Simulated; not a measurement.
Input

```
crystal:
  lattice:
    - [4.9734032376, 0.0, 0.0]
    - [-2.4867016188, 4.307093547, 0.0]
    - [0.0, 0.0, 5.3068731973]
  atoms:
    - { symbol: Tm, position: [0.3333333333, 0.6666666667, 0.75] }
    - { symbol: Tm, position: [0.6666666667, 0.3333333333, 0.25] }
    - { symbol: B, position: [0.2232402001, 0.7767597999, 0.25] }
    - { symbol: B, position: [0.4464804002, 0.2232402001, 0.75] }
    - { symbol: B, position: [0.2232402001, 0.4464804002, 0.25] }
    - { symbol: B, position: [0.7767597999, 0.2232402001, 0.75] }
    - { symbol: B, position: [0.5535195998, 0.7767597999, 0.25] }
    - { symbol: B, position: [0.7767597999, 0.5535195998, 0.75] }
    - { symbol: Au, position: [0.0, 0.0, 0.0] }
    - { symbol: Au, position: [0.0, 0.0, 0.5] }
basis:
  ecutwfc: 690
kpoints:
  mp_grid: { grid: [6, 6, 6] }
hamiltonian:
  xc: pbe
  pseudopotentials:
    kind: paw
    paw: { Tm: "pseudopotentials/pbe/nc/lanthanide_3plus/Tm.nc.paw" }
scf:
  occupations: { method: gaussian, width: 0.1 }
output:
  forces: true
  stress: true
  eigenvalues: true
  write_density: true
  write_potential: true
  elf: true
  volumetric_format: npy
relax:
  adjacent_minimum: "off"
  f_tol: 0.01
  max_steps: 30
  cell: { stress_tol: 0.1, fix: [volume] }
```

Run with:

```sh
dft run input.yaml --threads 1 --pin off --max-ram 2816MiB --backend cpu --events-out ev --progress --plain --runs-dir out
```

Below, planes, directions and counts refer to the conventional cell (a = 4.98 Å, b = 4.98 Å, c = 5.29 Å, α = 90.00°, β = 90.00°, γ = 120.00°).

The fields are those of the run's last geometry, not of the input's.

Space group P6₃/mmc; a generated structure, not necessarily the stable one; changed on purpose from its base cell (volume × 0.94, shape and atoms relaxed); computed pressure about 11 GPa in this cell; computed without spin polarisation; no Hubbard U on the f states and no spin–orbit coupling.

Method: DFT PBE, scalar-relativistic, plane waves, PAW; 4f electrons in the core of a trivalent norm-conserving potential.

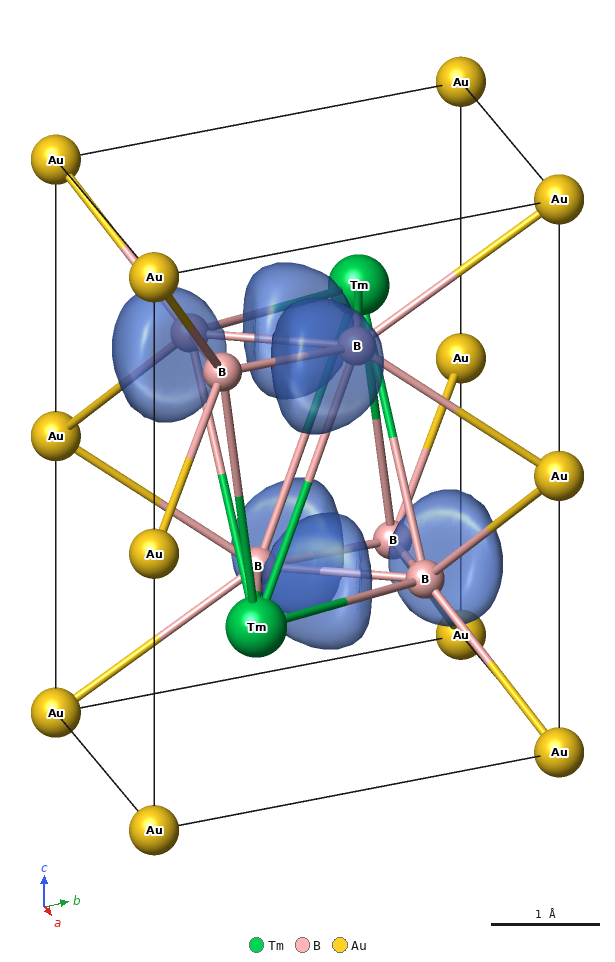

TmB3Au. Isosurface of the ELF at 0.75 (blue), seen slightly off an axis. Only the valence region is drawn (cores and ρ < 0.01 e/Å³ removed). Sticks mark near contacts.

In a pseudopotential calculation such maps are meaningful between the atoms, not at the nuclei.

**Describe the localisation domains.**

The ELF exceeds this value in six regions between bonded B–B atoms, counted in one cell of 10 atoms. Regions shared between cells count once.

Values along some short contacts:
B–B (1.65 Å): the ELF peaks at about 0.80 between the atoms. B–Au (2.33 Å): the ELF peaks at about 0.70 in the valence shell of B, 0.8 Å from its nucleus, and is about 0.35 at the midpoint.

Timing: the PBE fixed-volume relaxation behind this (10 atoms in its input) took 46 s of wall time on one thread of Intel Xeon Gold 6455B (Sapphire Rapids), with a peak memory of 0.62 GiB. The host was shared, and the program was a development build.
